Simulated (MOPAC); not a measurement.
**SiHSClF2 (SMILES F[Si](F)(S)Cl) at PM6**

What is the vertical ionisation energy of SiHSClF2 at PM6? 

Program for the calculation: MOPAC 23.2.5.

12 further runs of the same task are left out: 12 set aside as unsound or not needed.

## Step 1: Starting point

The species is SiHSClF2 (6 atoms), meant as a singlet with charge 0. As SMILES, `F[Si](F)(S)Cl`. Geometry: optimised at PM6. This is one conformer, not always the lowest.

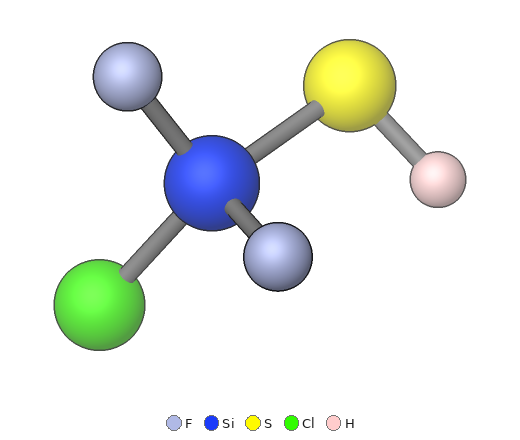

Viewed from a chosen angle; fluorine light blue, silicon blue, sulfur yellow, chlorine green, hydrogen pink.

## Step 2: The harmonic vibrations at PM6

Contents of calc.mop:

```
PM6 THERMO FORCE AUX(PRECISION=6) THREADS=1
PM6 frequencies

F      0.874711 1     0.016665 1     1.406492 1
Si     0.343449 1    -0.298391 1    -0.021709 1
F      0.430626 1    -1.828194 1    -0.268353 1
S     -1.685955 1     0.097317 1    -0.058869 1
Cl     1.554903 1     0.594758 1    -1.299961 1
H     -1.674723 1     1.292710 1     0.589556 1
```

Started as:

```sh
$ mopac calc.mop
```

calc.out:

```text
MOPAC v23.2.5
PM6 CALCULATION RESULTS
[...]
           Empirical Formula: H F2 Si S Cl  =     6 atoms
      MOLECULAR POINT GROUP   :   C1
[...]
 DIPOLE           X         Y         Z       TOTAL
 POINT-CHG.    -0.050    -2.125    -0.186     2.133
 HYBRID        -0.012     0.524     0.487     0.716
 SUM           -0.062    -1.600     0.301     1.630
          GRADIENT NORM =   0.04235
[...]
          ZERO POINT ENERGY      10.096 KCAL/MOL
[...]
 FREQUENCY           145.19         Si2 -- S 4         +32.0% (111.6%)      0.1%
[...]
 FREQUENCY           159.98         S 4 -- H 6         +65.3% ( 94.8%)      1.5%
[...]
 FREQUENCY           644.32         Si2 -- S 4         +27.1% ( 76.3%)     86.6%
[...]
 FREQUENCY           704.40         Si2 -- F 3         +34.6% ( 79.0%)     70.2%
[...]
 FREQUENCY           779.15         F 1 -- Si2         +33.7% ( 75.3%)     86.7%
[...]
 FREQUENCY          2645.33         S 4 -- H 6         +99.9% (100.0%)     99.9%
[...]
   TEMP. (K)   PARTITION FUNCTION   H.O.F.    ENTHALPY  HEAT CAPACITY ENTROPY
                                   KCAL/MOL   CAL/MOLE    CAL/K/MOL  CAL/K/MOL
 298.00  VIB.     0.2499D+02                  2567.6643    15.7725    15.0118
         ROT.     0.2727D+06                   888.2803     2.9808    27.8527
         INT.     0.6813D+07                  3455.9446    18.7533    42.8646
         TRA.     0.1510D+28                  1480.4672     4.9680    40.6016
         TOT.                     -247.321    4936.4118    23.7213    83.4661
 200.00  VIB.     0.5858D+01                  1178.3509    12.2863     9.4048
         ROT.     0.1499D+06                   596.1613     2.9808    26.6641
[...]
           FORCE CONSTANT IN CARTESIAN COORDINATES (Millidynes/A)
    ATOM   CHEMICAL       X               Y               Z
   NUMBER   SYMBOL  FORCE CONSTANT  FORCE CONSTANT  FORCE CONSTANT
      1       F        3.416073        0.265151        0.392167
      2      Si        4.958965        4.717542        4.704673
      3       F        0.537626        3.077579        0.386416
      4       S        2.116533        2.924552        2.412530
      5      Cl        0.540969        0.828303        2.323130
      6       H        1.532896        2.534973        0.205328
[...]
 * JOB ENDED NORMALLY *
[...]
```

Wall time 0.2 s (1 thread of AMD EPYC 9R14 (Zen 4), shared host).

## Step 3: The doublet cation: a single-point energy at PM6

Contents of run.mop:

```
PM6 UHF 1SCF DOUBLET DISP CHARGE=1 AUX(PRECISION=6) T=10M THREADS=1
PM6 energy

F      0.874711 +1     0.016665 +1     1.406492 +1
Si     0.343449 +1    -0.298391 +1    -0.021709 +1
F      0.430626 +1    -1.828194 +1    -0.268353 +1
S     -1.685955 +1     0.097317 +1    -0.058869 +1
Cl     1.554903 +1     0.594758 +1    -1.299961 +1
H     -1.674723 +1     1.292710 +1     0.589556 +1
```

Started as:

```sh
$ mopac run.mop
```

run.out:

```text
MOPAC v23.2.5
PM6 CALCULATION RESULTS
[...]
           Empirical Formula: H F2 Si S Cl  =     6 atoms
      MOLECULAR POINT GROUP   :   C1
[...]
     SCF FIELD WAS ACHIEVED
[...]
                              SUM =        -28.43067 KCAL/MOL = FINAL HEAT OF FORMATION
          TOTAL ENERGY            =      -1454.61005 EV
          ELECTRONIC ENERGY       =      -3452.78609 EV
          CORE-CORE REPULSION     =       1998.17604 EV
          COSMO AREA              =        124.94 SQUARE ANGSTROMS
          COSMO VOLUME            =        116.37 CUBIC ANGSTROMS
          IONIZATION POTENTIAL    =         16.082693 EV
          ALPHA SOMO LUMO (EV)    =        -16.294 -6.635
          BETA  SOMO LUMO (EV)    =        -16.083 -9.120
          NO. OF ALPHA ELECTRONS  =         16
          NO. OF BETA  ELECTRONS  =         15
          MOLECULAR WEIGHT        =        134.6032         POINT GROUP:  C1
[...]
                             CARTESIAN COORDINATES
   1    F        0.874711000     0.016665000     1.406492000
   2   Si        0.343449000    -0.298391000    -0.021709000
   3    F        0.430626000    -1.828194000    -0.268353000
   4    S       -1.685955000     0.097317000    -0.058869000
   5   Cl        1.554903000     0.594758000    -1.299961000
   6    H       -1.674723000     1.292710000     0.589556000
           Empirical Formula: H F2 Si S Cl  =     6 atoms
      MOLECULAR POINT GROUP   :   C1
[...]
              NET ATOMIC CHARGES AND DIPOLE CONTRIBUTIONS
  ATOM NO.   TYPE          CHARGE      No. of ELECS.   s-Pop       p-Pop       d-Pop
    1          F          -0.250806        7.2508     1.92848     5.32233
    2         Si           0.860355        3.1396     0.86497     0.97608     1.29859
    3          F          -0.245275        7.2453     1.92761     5.31767
    4          S           0.415177        5.5848     1.87092     3.53946     0.17445
    5         Cl           0.021526        6.9785     1.99260     4.98299     0.00288
    6          H           0.199023        0.8010     0.80098
 DIPOLE           X         Y         Z       TOTAL
 POINT-CHG.    -6.151     3.009    -0.215     6.851
 HYBRID        -0.743    -0.550     0.376     0.998
 SUM           -6.894     2.459     0.161     7.322
[...]
                    (S**2)  =    0.762896
[...]
 * JOB ENDED NORMALLY *
[...]
```

Run time: 0.06 s. Hardware: 1 thread of AMD EPYC 9R14 (Zen 4), shared host.

## Step 4: Outcome

At PM6:

```
                                          quantity            value
                     run 2, PM6: heat of formation  -247.3 kcal/mol
            run 2, PM6: lowest harmonic wavenumber         145 cm⁻¹
           run 2, PM6: highest harmonic wavenumber        2645 cm⁻¹
                     run 2, PM6: zero-point energy      42.2 kJ/mol
                      doublet cation: total energy     -53.45593 Eh
        doublet cation: HOMO energy (over α and β)        -16.08 eV
        doublet cation: LUMO energy (over α and β)         -9.12 eV
                 doublet cation: heat of formation   -28.4 kcal/mol
                              doublet cation: ⟨S²⟩            0.763
vertical ionisation energy (to the doublet cation)         9.492 eV
```

**Reading.** Removing an electron at fixed nuclei costs 9.49 eV (916 kJ/mol). All 12 modes (run 2, PM6) are real, so the shape is a minimum at this level.
